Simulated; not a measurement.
# Re(0001) with 2 layers of random Re-Mo, 2x2: scattering by chemical disorder, part 2 of 2

Wanted: resistance against the alloy's length, first Re(0001) with 2 layers of random Re-Mo, 2x2.

unnamed code; plane-wave DFT, PBE, PAW files; ballistic transport by layer matching (Landauer), zero bias; PAW set soft_1.

So far. Step 2 (With 2 alloy layers): Over the solved energies the transmission per spin lies between 4.42 and 4.59, out of 5.25 channels of the lead on average (up to 5.32).

## 3. With 6 alloy layers

System of this step: Re(0001) with 6 layers of random Re-Mo, 2x2. The cell holds 64 atoms: 58 Re and 6 Mo. Its edges and angles: a = 5.522 Å, b = 5.522 Å, c = 35.666 Å, α = 90.0°, β = 90.0°, γ = 120.0°. It derives from Re. Regions: lead, 40 atoms (40 Re); scattering region, 24 atoms (18 Re and 6 Mo). The structure is stacked along c, and the current runs across the ab planes.

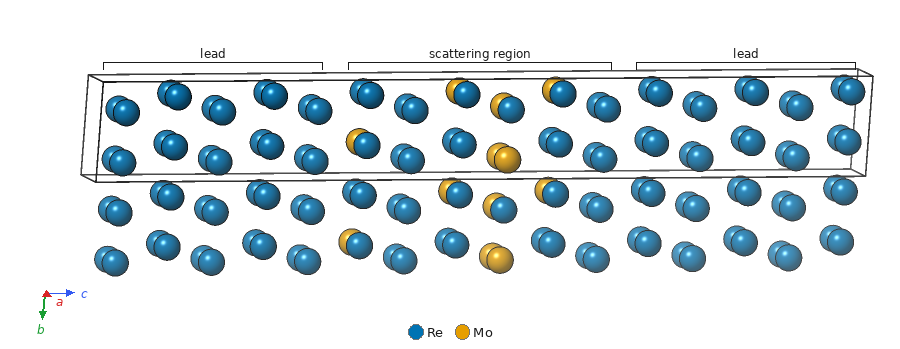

The cell of this step (rhenium blue, molybdenum orange). 1×2×1 cells are drawn.

File input.yaml:

```yaml
crystal:
  lattice:
    - [5.5216, 0.0, 0.0]
    - [-2.7608, 4.7818458695, 0.0]
    - [0.0, 0.0, 35.6656]
  atoms:
    - { symbol: Re, position: [0.1666666667, 0.3333333333, 0.03125] }
    - { symbol: Re, position: [0.1666666667, 0.8333333333, 0.03125] }
    - { symbol: Re, position: [0.6666666667, 0.3333333333, 0.03125] }
    - { symbol: Re, position: [0.6666666667, 0.8333333333, 0.03125] }
    - { symbol: Re, position: [0.3333333333, 0.1666666667, 0.09375] }
    - { symbol: Re, position: [0.3333333333, 0.6666666667, 0.09375] }
    - { symbol: Re, position: [0.8333333333, 0.1666666667, 0.09375] }
    - { symbol: Re, position: [0.8333333333, 0.6666666667, 0.09375] }
    - { symbol: Re, position: [0.1666666667, 0.3333333333, 0.15625] }
    - { symbol: Re, position: [0.1666666667, 0.8333333333, 0.15625] }
    - { symbol: Re, position: [0.6666666667, 0.3333333333, 0.15625] }
    - { symbol: Re, position: [0.6666666667, 0.8333333333, 0.15625] }
    - { symbol: Re, position: [0.3333333333, 0.1666666667, 0.21875] }
    - { symbol: Re, position: [0.3333333333, 0.6666666667, 0.21875] }
    - { symbol: Re, position: [0.8333333333, 0.1666666667, 0.21875] }
    - { symbol: Re, position: [0.8333333333, 0.6666666667, 0.21875] }
    - { symbol: Re, position: [0.1666666667, 0.3333333333, 0.28125] }
    - { symbol: Re, position: [0.1666666667, 0.8333333333, 0.28125] }
    - { symbol: Re, position: [0.6666666667, 0.3333333333, 0.28125] }
    - { symbol: Re, position: [0.6666666667, 0.8333333333, 0.28125] }
    - { symbol: Re, position: [0.3333333333, 0.1666666667, 0.34375] }
    - { symbol: Mo, position: [0.3333333333, 0.6666666667, 0.34375] }
    - { symbol: Re, position: [0.8333333333, 0.1666666667, 0.34375] }
    - { symbol: Re, position: [0.8333333333, 0.6666666667, 0.34375] }
    - { symbol: Re, position: [0.1666666667, 0.3333333333, 0.40625] }
    - { symbol: Re, position: [0.1666666667, 0.8333333333, 0.40625] }
    - { symbol: Re, position: [0.6666666667, 0.3333333333, 0.40625] }
    - { symbol: Re, position: [0.6666666667, 0.8333333333, 0.40625] }
    - { symbol: Mo, position: [0.3333333333, 0.1666666667, 0.46875] }
    - { symbol: Re, position: [0.3333333333, 0.6666666667, 0.46875] }
    - { symbol: Re, position: [0.8333333333, 0.1666666667, 0.46875] }
    - { symbol: Re, position: [0.8333333333, 0.6666666667, 0.46875] }
    - { symbol: Mo, position: [0.1666666667, 0.3333333333, 0.53125] }
    - { symbol: Mo, position: [0.1666666667, 0.8333333333, 0.53125] }
    - { symbol: Re, position: [0.6666666667, 0.3333333333, 0.53125] }
    - { symbol: Mo, position: [0.6666666667, 0.8333333333, 0.53125] }
    - { symbol: Mo, position: [0.3333333333, 0.1666666667, 0.59375] }
    - { symbol: Re, position: [0.3333333333, 0.6666666667, 0.59375] }
    - { symbol: Re, position: [0.8333333333, 0.1666666667, 0.59375] }
    - { symbol: Re, position: [0.8333333333, 0.6666666667, 0.59375] }
    - { symbol: Re, position: [0.1666666667, 0.3333333333, 0.65625] }
    - { symbol: Re, position: [0.1666666667, 0.8333333333, 0.65625] }
    - { symbol: Re, position: [0.6666666667, 0.3333333333, 0.65625] }
    - { symbol: Re, position: [0.6666666667, 0.8333333333, 0.65625] }
    - { symbol: Re, position: [0.3333333333, 0.1666666667, 0.71875] }
    - { symbol: Re, position: [0.3333333333, 0.6666666667, 0.71875] }
    - { symbol: Re, position: [0.8333333333, 0.1666666667, 0.71875] }
    - { symbol: Re, position: [0.8333333333, 0.6666666667, 0.71875] }
    - { symbol: Re, position: [0.1666666667, 0.3333333333, 0.78125] }
    - { symbol: Re, position: [0.1666666667, 0.8333333333, 0.78125] }
    - { symbol: Re, position: [0.6666666667, 0.3333333333, 0.78125] }
    - { symbol: Re, position: [0.6666666667, 0.8333333333, 0.78125] }
    - { symbol: Re, position: [0.3333333333, 0.1666666667, 0.84375] }
    - { symbol: Re, position: [0.3333333333, 0.6666666667, 0.84375] }
    - { symbol: Re, position: [0.8333333333, 0.1666666667, 0.84375] }
    - { symbol: Re, position: [0.8333333333, 0.6666666667, 0.84375] }
    - { symbol: Re, position: [0.1666666667, 0.3333333333, 0.90625] }
    - { symbol: Re, position: [0.1666666667, 0.8333333333, 0.90625] }
    - { symbol: Re, position: [0.6666666667, 0.3333333333, 0.90625] }
    - { symbol: Re, position: [0.6666666667, 0.8333333333, 0.90625] }
    - { symbol: Re, position: [0.3333333333, 0.1666666667, 0.96875] }
    - { symbol: Re, position: [0.3333333333, 0.6666666667, 0.96875] }
    - { symbol: Re, position: [0.8333333333, 0.1666666667, 0.96875] }
    - { symbol: Re, position: [0.8333333333, 0.6666666667, 0.96875] }
kpoints:
  mp_grid: { grid: [5, 5, 1] }
hamiltonian:
  xc: pbe
  pseudopotentials: { kind: paw, paw: { folder: soft_1 } }
scf:
  occupations: { method: fermi_dirac, width: 0.1 }
output:
  transmission:
    leads: [[0, 8]]
    kmesh: [10, 10]
    e_range: [-0.05, 0.05]
    de: 0.05
  write_potential: true
  write_density: true
  volumetric_format: npy
```

Started as:

```sh
dft run input.yaml --threads 4 --pin off --max-ram 15360MiB --backend cpu --events-out ev --progress --plain --runs-dir out
```

Numbers of over 12 decimals in the logs are rounded to 6 here.

Log:

```text
[...]
Crystal: 64 atoms, lattice volume = 941.695 Å³
Basis set: ecut = 420 eV, 18377 PW (Γ)
Bands: 573, of which v1, the nominal top of the filled ones, is band 477 counted from 1 (476 counted from 0)
Symmetry: 2 space group operations
[...]
k-points: 9 of 25 (time reversal used)
[...]
SCF iter   1: F=—  HF=-660184.190864 eV  |F-HF|=—  |Δ(HF+E_count)|=         —  Δρ=9.46e-2  dr2=7.39e2  ethr=3.10e-3  ⟨swp⟩=5.0  Hψ=15364  notcnv=0
[...]
SCF iter  11: F=-660153.064135 eV  HF=-660153.064135 eV  |F-HF|=1.16e-10  |Δ(HF+E_count)|=  4.66e-10  Δρ=1.01e-7  dr2=1.25e-10  ethr=1.00e-12  ⟨swp⟩=1.0  Hψ=14187  notcnv=0
SCF 1 converged in 11 iterations: F = -660153.064135 eV  dr2 = 1.25e-10
[...]
transmission: 203 of 2015 steps passed
transmission: 404 of 2015 steps passed
[...]
transmission: 2015 of 2015 steps passed
SCF converged after 11 iterations
Free energy (F): -660153.064135 eV
[...]
Internal energy: -660151.260392 eV  (E = F + TS)
E sigma→0 (E₀):  -660152.162263 eV
Entropy (-TS):   -1.803743 eV (-28.183 meV/atom)
Fermi energy:    23.862876 eV
[...]
--- Band table (eV; the first three rows and the last of 9) ---
  k-point 0: bands = [... 473 lower, 24.3493, 24.3524, 24.3754, 24.4428, 24.4460, 24.6761, 24.8571, 24.8626, ... 92 higher]
  k-point 1: bands = [... 473 lower, 24.0519, 24.0640, 24.0905, 24.1098, 24.1286, 24.1607, 24.1807, 24.2066, ... 92 higher]
  k-point 2: bands = [... 473 lower, 23.5222, 23.5427, 23.6039, 23.6141, 23.6352, 23.6394, 23.6534, 23.7772, ... 92 higher]
  k-point 8: bands = [... 473 lower, 23.7005, 23.7398, 23.7813, 23.7848, 23.7920, 23.8131, 23.8567, 23.8752, ... 92 higher]
--- Transmission ---
  basis      : 235 plane waves across, 65 finite elements along
  points     : 31, standing for a mesh of 10 x 10
[...]
channels       : 5.380000e0 a spin
[...]
junction   : crystal 0 to crystal 0, -0.70 to 30.51 Å
    transmission   : 4.002486e0 a spin
[...]
```

The job ended after 6.1 min (4 threads of Intel Xeon Platinum 8375C at 2.90GHz (Ice Lake), shared host; peak memory 9.3 GiB; 22 min of CPU time).

Numbers from this step:

| Item | Value |
| --- | --- |
| free energy | -660153.0641 eV |
| energy at zero smearing | -660152.1623 eV |
| Fermi energy | 23.86 eV |
| transmission per spin nearest the Fermi level | 4.002 |
| open channels per spin nearest the Fermi level | 5.38 |
| step of the lead's potential | 2.1 meV |

Per spin. The transmission, zone mean by energy, zero at the Fermi level:

```csv
energy (eV),"transmission, zone mean"
-0.0500,3.82
0.0000,4.00
0.0500,4.01
```

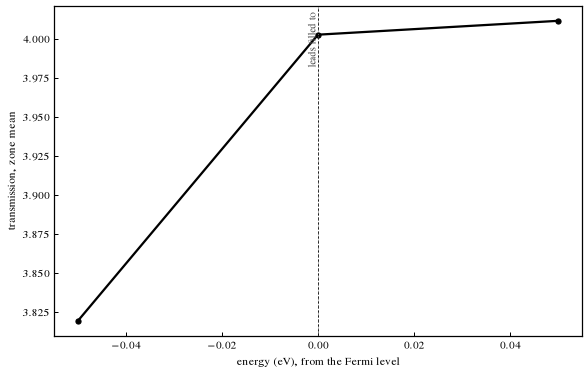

Transmission, zone mean against energy.

Over the solved energies the transmission per spin lies between 3.82 and 4.01, out of 5.24 channels of the lead on average (up to 5.38).

## 4. With 10 alloy layers

System of this step: Re(0001) with 10 layers of random Re-Mo, 2x2. The cell holds 80 atoms: 70 Re and 10 Mo. Cell: a = 5.522 Å, b = 5.522 Å, c = 44.582 Å, α = 90.0°, β = 90.0°, γ = 120.0°. It derives from Re. Regions: lead, 40 atoms (40 Re); scattering region, 40 atoms (30 Re and 10 Mo). The structure is stacked along c, and the current runs across the ab planes.

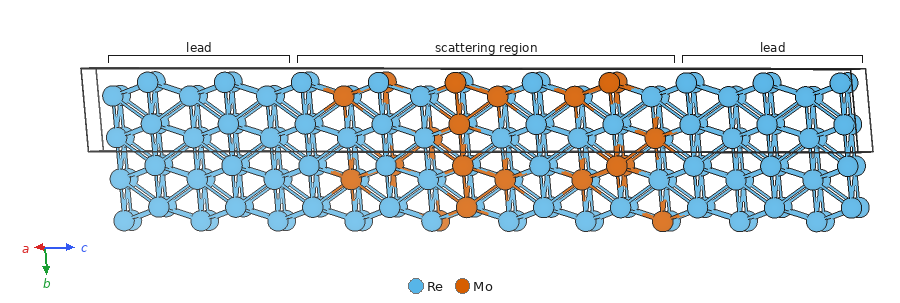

The cell of this step (rhenium blue, molybdenum orange). 1×2×1 cells are drawn.

File input.yaml:

```yaml
crystal:
  lattice:
    - [5.5216, 0.0, 0.0]
    - [-2.7608, 4.7818458695, 0.0]
    - [0.0, 0.0, 44.582]
  atoms:
    - { symbol: Re, position: [0.1666666667, 0.3333333333, 0.025] }
    - { symbol: Re, position: [0.1666666667, 0.8333333333, 0.025] }
    - { symbol: Re, position: [0.6666666667, 0.3333333333, 0.025] }
    - { symbol: Re, position: [0.6666666667, 0.8333333333, 0.025] }
    - { symbol: Re, position: [0.3333333333, 0.1666666667, 0.075] }
    - { symbol: Re, position: [0.3333333333, 0.6666666667, 0.075] }
    - { symbol: Re, position: [0.8333333333, 0.1666666667, 0.075] }
    - { symbol: Re, position: [0.8333333333, 0.6666666667, 0.075] }
    - { symbol: Re, position: [0.1666666667, 0.3333333333, 0.125] }
    - { symbol: Re, position: [0.1666666667, 0.8333333333, 0.125] }
    - { symbol: Re, position: [0.6666666667, 0.3333333333, 0.125] }
    - { symbol: Re, position: [0.6666666667, 0.8333333333, 0.125] }
    - { symbol: Re, position: [0.3333333333, 0.1666666667, 0.175] }
    - { symbol: Re, position: [0.3333333333, 0.6666666667, 0.175] }
    - { symbol: Re, position: [0.8333333333, 0.1666666667, 0.175] }
    - { symbol: Re, position: [0.8333333333, 0.6666666667, 0.175] }
    - { symbol: Re, position: [0.1666666667, 0.3333333333, 0.225] }
    - { symbol: Re, position: [0.1666666667, 0.8333333333, 0.225] }
    - { symbol: Re, position: [0.6666666667, 0.3333333333, 0.225] }
    - { symbol: Re, position: [0.6666666667, 0.8333333333, 0.225] }
    - { symbol: Re, position: [0.3333333333, 0.1666666667, 0.275] }
    - { symbol: Re, position: [0.3333333333, 0.6666666667, 0.275] }
    - { symbol: Re, position: [0.8333333333, 0.1666666667, 0.275] }
    - { symbol: Re, position: [0.8333333333, 0.6666666667, 0.275] }
    - { symbol: Re, position: [0.1666666667, 0.3333333333, 0.325] }
    - { symbol: Re, position: [0.1666666667, 0.8333333333, 0.325] }
    - { symbol: Mo, position: [0.6666666667, 0.3333333333, 0.325] }
    - { symbol: Re, position: [0.6666666667, 0.8333333333, 0.325] }
    - { symbol: Mo, position: [0.3333333333, 0.1666666667, 0.375] }
    - { symbol: Re, position: [0.3333333333, 0.6666666667, 0.375] }
    - { symbol: Re, position: [0.8333333333, 0.1666666667, 0.375] }
    - { symbol: Re, position: [0.8333333333, 0.6666666667, 0.375] }
    - { symbol: Re, position: [0.1666666667, 0.3333333333, 0.425] }
    - { symbol: Mo, position: [0.1666666667, 0.8333333333, 0.425] }
    - { symbol: Re, position: [0.6666666667, 0.3333333333, 0.425] }
    - { symbol: Re, position: [0.6666666667, 0.8333333333, 0.425] }
    - { symbol: Re, position: [0.3333333333, 0.1666666667, 0.475] }
    - { symbol: Re, position: [0.3333333333, 0.6666666667, 0.475] }
    - { symbol: Mo, position: [0.8333333333, 0.1666666667, 0.475] }
    - { symbol: Mo, position: [0.8333333333, 0.6666666667, 0.475] }
    - { symbol: Re, position: [0.1666666667, 0.3333333333, 0.525] }
    - { symbol: Re, position: [0.1666666667, 0.8333333333, 0.525] }
    - { symbol: Mo, position: [0.6666666667, 0.3333333333, 0.525] }
    - { symbol: Re, position: [0.6666666667, 0.8333333333, 0.525] }
    - { symbol: Re, position: [0.3333333333, 0.1666666667, 0.575] }
    - { symbol: Re, position: [0.3333333333, 0.6666666667, 0.575] }
    - { symbol: Re, position: [0.8333333333, 0.1666666667, 0.575] }
    - { symbol: Re, position: [0.8333333333, 0.6666666667, 0.575] }
    - { symbol: Re, position: [0.1666666667, 0.3333333333, 0.625] }
    - { symbol: Re, position: [0.1666666667, 0.8333333333, 0.625] }
    - { symbol: Mo, position: [0.6666666667, 0.3333333333, 0.625] }
    - { symbol: Re, position: [0.6666666667, 0.8333333333, 0.625] }
    - { symbol: Mo, position: [0.3333333333, 0.1666666667, 0.675] }
    - { symbol: Re, position: [0.3333333333, 0.6666666667, 0.675] }
    - { symbol: Mo, position: [0.8333333333, 0.1666666667, 0.675] }
    - { symbol: Re, position: [0.8333333333, 0.6666666667, 0.675] }
    - { symbol: Re, position: [0.1666666667, 0.3333333333, 0.725] }
    - { symbol: Re, position: [0.1666666667, 0.8333333333, 0.725] }
    - { symbol: Re, position: [0.6666666667, 0.3333333333, 0.725] }
    - { symbol: Mo, position: [0.6666666667, 0.8333333333, 0.725] }
    - { symbol: Re, position: [0.3333333333, 0.1666666667, 0.775] }
    - { symbol: Re, position: [0.3333333333, 0.6666666667, 0.775] }
    - { symbol: Re, position: [0.8333333333, 0.1666666667, 0.775] }
    - { symbol: Re, position: [0.8333333333, 0.6666666667, 0.775] }
    - { symbol: Re, position: [0.1666666667, 0.3333333333, 0.825] }
    - { symbol: Re, position: [0.1666666667, 0.8333333333, 0.825] }
    - { symbol: Re, position: [0.6666666667, 0.3333333333, 0.825] }
    - { symbol: Re, position: [0.6666666667, 0.8333333333, 0.825] }
    - { symbol: Re, position: [0.3333333333, 0.1666666667, 0.875] }
    - { symbol: Re, position: [0.3333333333, 0.6666666667, 0.875] }
    - { symbol: Re, position: [0.8333333333, 0.1666666667, 0.875] }
    - { symbol: Re, position: [0.8333333333, 0.6666666667, 0.875] }
    - { symbol: Re, position: [0.1666666667, 0.3333333333, 0.925] }
    - { symbol: Re, position: [0.1666666667, 0.8333333333, 0.925] }
    - { symbol: Re, position: [0.6666666667, 0.3333333333, 0.925] }
    - { symbol: Re, position: [0.6666666667, 0.8333333333, 0.925] }
    - { symbol: Re, position: [0.3333333333, 0.1666666667, 0.975] }
    - { symbol: Re, position: [0.3333333333, 0.6666666667, 0.975] }
    - { symbol: Re, position: [0.8333333333, 0.1666666667, 0.975] }
    - { symbol: Re, position: [0.8333333333, 0.6666666667, 0.975] }
kpoints:
  mp_grid: { grid: [5, 5, 1] }
hamiltonian:
  xc: pbe
  pseudopotentials: { kind: paw, paw: { folder: soft_1 } }
scf:
  occupations: { method: fermi_dirac, width: 0.1 }
output:
  transmission:
    leads: [[0, 8]]
    kmesh: [10, 10]
    e_range: [-0.05, 0.05]
    de: 0.05
  write_potential: true
  write_density: true
  volumetric_format: npy
```

Log:

```text
[...]
Crystal: 80 atoms, lattice volume = 1177.118 Å³
Basis set: ecut = 420 eV, 23015 PW (Γ)
Bands: 714, of which v1, the nominal top of the filled ones, is band 595 counted from 1 (594 counted from 0)
Symmetry: 1 space group operations
[...]
k-points: 13 of 25 (time reversal used)
[...]
SCF iter   1: F=—  HF=-810451.264329 eV  |F-HF|=—  |Δ(HF+E_count)|=         —  Δρ=1.01e-1  dr2=7.56e2  ethr=3.10e-3  ⟨swp⟩=5.0  Hψ=27645  notcnv=0
[...]
SCF iter  10: F=-810406.875608 eV  HF=-810406.875608 eV  |F-HF|=4.66e-9  |Δ(HF+E_count)|=   6.93e-8  Δρ=4.90e-7  dr2=5.61e-9  ethr=8.40e-12  ⟨swp⟩=10.0  Hψ=24375  notcnv=0
SCF 1 converged in 10 iterations: F = -810406.875608 eV  dr2 = 5.61e-9
[...]
transmission: 417 of 4160 steps passed
transmission: 832 of 4160 steps passed
[...]
transmission: 4160 of 4160 steps passed
SCF converged after 10 iterations
Free energy (F): -810406.875608 eV
[...]
Internal energy: -810404.457886 eV  (E = F + TS)
E sigma→0 (E₀):  -810405.666747 eV
Entropy (-TS):   -2.417723 eV (-30.222 meV/atom)
Fermi energy:    23.789605 eV
[...]
--- Band table (eV; the first three rows and the last of 13) ---
  k-point 0: bands = [... 591 lower, 24.3207, 24.3297, 24.3619, 24.5308, 24.5450, 24.5639, 24.5754, 24.5866, ... 115 higher]
  k-point 1: bands = [... 591 lower, 23.9347, 23.9427, 23.9624, 23.9812, 23.9990, 24.0670, 24.0818, 24.0992, ... 115 higher]
  k-point 2: bands = [... 591 lower, 23.5149, 23.5230, 23.5406, 23.5592, 23.5745, 23.5828, 23.6143, 23.6256, ... 115 higher]
  k-point 12: bands = [... 591 lower, 23.5625, 23.6109, 23.6435, 23.6528, 23.6625, 23.6676, 23.6932, 23.7311, ... 115 higher]
--- Transmission ---
  basis      : 235 plane waves across, 80 finite elements along
  points     : 52, standing for a mesh of 10 x 10
[...]
channels       : 5.380000e0 a spin
[...]
junction   : crystal 0 to crystal 0, 1.53 to 41.65 Å
    transmission   : 3.903549e0 a spin
[...]
```

Wall time 15 min (4 threads); peak memory 8.6 GiB; 55 min of CPU time.

Numbers from this step:

- free energy: -810406.8756 eV
- energy at zero smearing: -810405.6667 eV
- Fermi energy: 23.79 eV
- transmission per spin nearest the Fermi level: 3.904
- step of the lead's potential: 3.5 meV

Per spin. The transmission, zone mean by energy, zero at the Fermi level:

```csv
energy (eV),"transmission, zone mean"
-0.0500,3.78
0.0000,3.90
0.0500,3.74
```

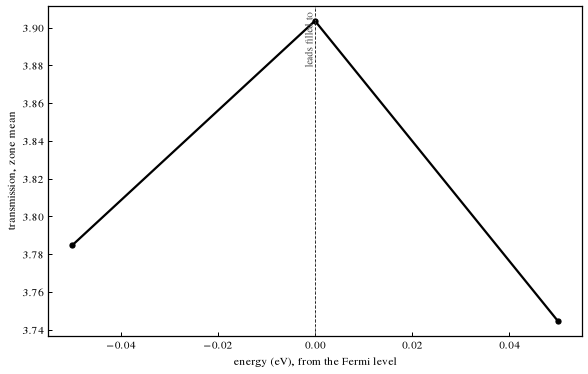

Transmission, zone mean, plotted against energy.

Over the solved energies the transmission per spin lies between 3.74 and 3.90, out of 5.25 channels of the lead on average (up to 5.38).

## 5. The fit

This step: plane-wave DFT, PBE, PAW files; ballistic transport by layer matching (Landauer), zero bias; residual resistivity from the slope of the area resistance, atoms on the host's lattice; PAW set soft_1.

Numbers from this step:

* resistivity: 7.927 µΩ cm
* intercept: 0.08118 fΩ m²
* scatter about the fit: 0.01868 fΩ m²

Resistance, by row:

```csv
run,length (Å),T,channels N,RA (fΩ m²)
n2,4.458,4.532,5.253,0.1033
n6,13.37,3.944,5.24,0.2136
n10,22.29,3.811,5.247,0.2447
```

The area resistance by length of the alloy:

```csv
length of the alloy (Å),area resistance (fΩ m²)
4.46,0.103
13.37,0.214
22.29,0.245
```

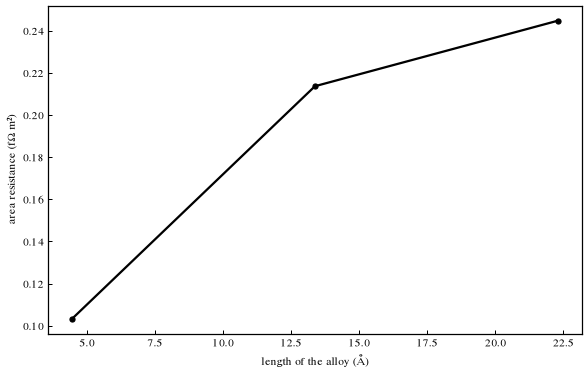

Area resistance, plotted against length of the alloy.

The area resistance goes from 0.10 to 0.24 fΩ m² between 4.5 and 22.3 Å, a slope of 7.9 µΩ cm.

By hand from the end points: (0.2447 − 0.1033) fΩ m² / (22.29 − 4.46) Å = 7.9 µΩ cm, since 1 fΩ m² per Å is 1000 µΩ cm.

## 6. Outcome

```yaml
resistivity_from_the_slope: 7.93 µΩ cm
area_resistance_over_4p46_a: 0.103 fΩ m²
area_resistance_over_13p4_a: 0.214 fΩ m²
area_resistance_over_22p3_a: 0.245 fΩ m²
```

The slope gives 7.9 µΩ cm. The points scatter by 0.019 fΩ m² about the line, with one random draw a length in a 2x2 cell, so the slope is a rough value. Read with a model of isotropic scattering on a spherical Fermi surface and the lead's 1.5×10¹⁵ S/m², this slope means a mean free path near 69 Å; over these lengths the model's slope is 1.13 times its bulk resistivity, which would be 7.0 µΩ cm. The draw over the shortest length came out nearly ordered, with 8 symmetry operations, so that point is a poor sample of a random alloy. The atoms sit on the host's lattice, so scattering by size misfit is left out. Spin-orbit coupling is left out, which matters for Re.

[Logs are printed without paths, hosts, clocks, repeated set-up lines and the standing remarks that a program may print on its own settings, such as how far it seeks lower states.]

[Hosts, paths, dates, database ids (printed as entryN), source tags and the programs' standing remarks are cut or masked in the printed files.]
